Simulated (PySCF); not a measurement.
## Electronic structure of C4H15NOSi3 in real space

```yaml
atoms:
  - { symbol: C, position_ang: [3.1772, 0.8529, -0.2107] }
  - { symbol: O, position_ang: [2.2267, -0.0417, 0.2898] }
  - { symbol: C, position_ang: [0.8972, 0.1626, -0.2178] }
  - { symbol: Si, position_ang: [0.0577, 1.7087, 0.5178] }
  - { symbol: C, position_ang: [-1.7691, 1.6812, 0.0073] }
  - { symbol: Si, position_ang: [-2.7201, 0.1216, 0.5255] }
  - { symbol: C, position_ang: [-1.8394, -1.3983, -0.1882] }
  - { symbol: Si, position_ang: [0.0137, -1.4737, 0.2157] }
  - { symbol: N, position_ang: [0.7280, -2.6513, -0.8288] }
  - { symbol: H, position_ang: [3.2202, 0.8133, -1.3082] }
  - { symbol: H, position_ang: [4.1412, 0.5506, 0.1981] }
  - { symbol: H, position_ang: [2.9626, 1.8842, 0.0918] }
  - { symbol: H, position_ang: [0.9602, 0.2552, -1.3121] }
  - { symbol: H, position_ang: [0.2171, 1.6849, 1.9761] }
  - { symbol: H, position_ang: [0.6604, 2.9597, 0.0123] }
  - { symbol: H, position_ang: [-2.2588, 2.5589, 0.4241] }
  - { symbol: H, position_ang: [-1.8344, 1.7884, -1.0753] }
  - { symbol: H, position_ang: [-4.1012, 0.1906, 0.0113] }
  - { symbol: H, position_ang: [-2.7885, 0.0388, 1.9914] }
  - { symbol: H, position_ang: [-2.3175, -2.3006, 0.1867] }
  - { symbol: H, position_ang: [-1.9723, -1.4160, -1.2688] }
  - { symbol: H, position_ang: [0.1967, -1.7034, 1.6594] }
  - { symbol: H, position_ang: [0.3970, -3.6021, -0.7911] }
  - { symbol: H, position_ang: [1.7335, -2.6447, -0.8987] }
```

Geometry: GFN2-xTB.

Theory: PBE0/pcSseg-1, SCF density, gas phase, non-relativistic in PySCF 2.14.0.

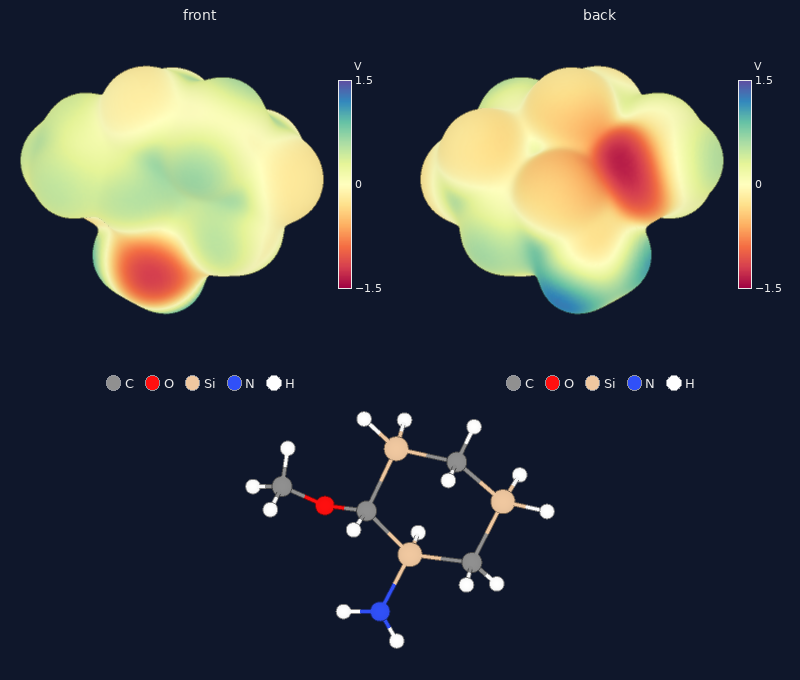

Figure 1. The molecular electrostatic potential painted on the density surface at 0.001 e/bohr³, seen from the front and from behind; red is negative and blue positive. The bare structure is drawn below in the same view.

Where is the surface potential most negative and most positive?

Answer. The most negative region (about −1.3 V, or −30 kcal/mol for a unit charge) lies over O2, the most positive (about +1.2 V, or +28 kcal/mol for a unit charge) over H23. O2 is a likely acceptor of a hydrogen bond.

How polar is the molecule by this calculation?

Answer. Its dipole moment is 1.43 D.

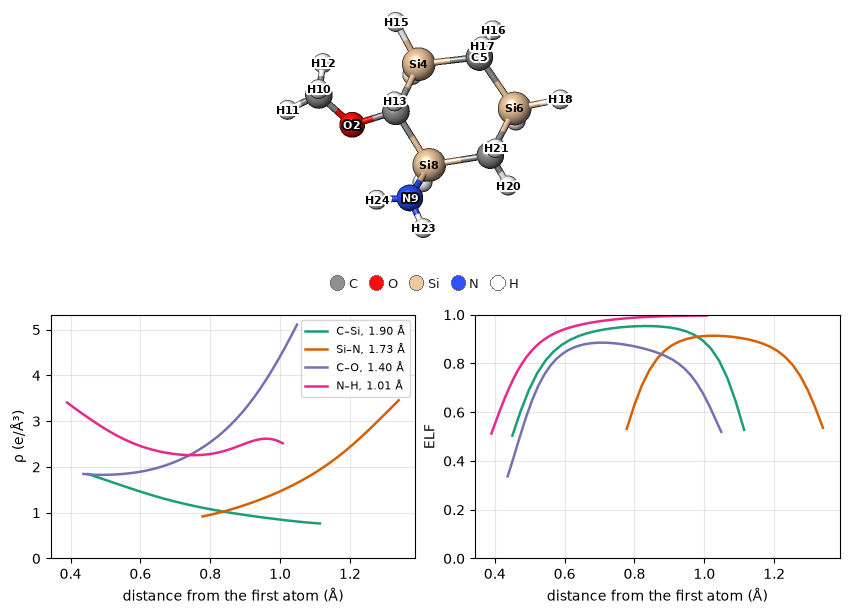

Figure 2. Total electron density and ELF along straight lines between neighbouring atoms. The curves leave out the atomic cores. The structure is drawn too.

What can be read from the curves?

Answer. C–Si (1.90 Å): ρ at the midpoint is about 0.9 e/Å³; the ELF peaks at about 0.95 between the atoms, as expected for localised, covalent bonding.
Si–N (1.73 Å): the density is about 1.1 e/Å³ at the midpoint; the ELF peaks at about 0.90 between the atoms, as expected for a shared but strongly polarised pair.
C–O (1.40 Å): ρ is about 2.1 e/Å³ halfway, with its minimum of 1.8 e/Å³ about 0.5 Å from C; the ELF peaks at about 0.90 between the atoms, as expected for a polar covalent bond.
N–H (1.01 Å): ρ is about 2.8 e/Å³ halfway; the ELF climbs to about 1 towards the hydrogen, as it does in any bond to H (a covalent bond by its length).

The PBE0/pcSseg-1 NMR shielding run behind this (24 atoms in its input) needed 3.3 min (wall time) on one thread of Intel Xeon at 2.5 GHz, with a peak memory of 1.1 GiB. The host was shared, so the time is rough.
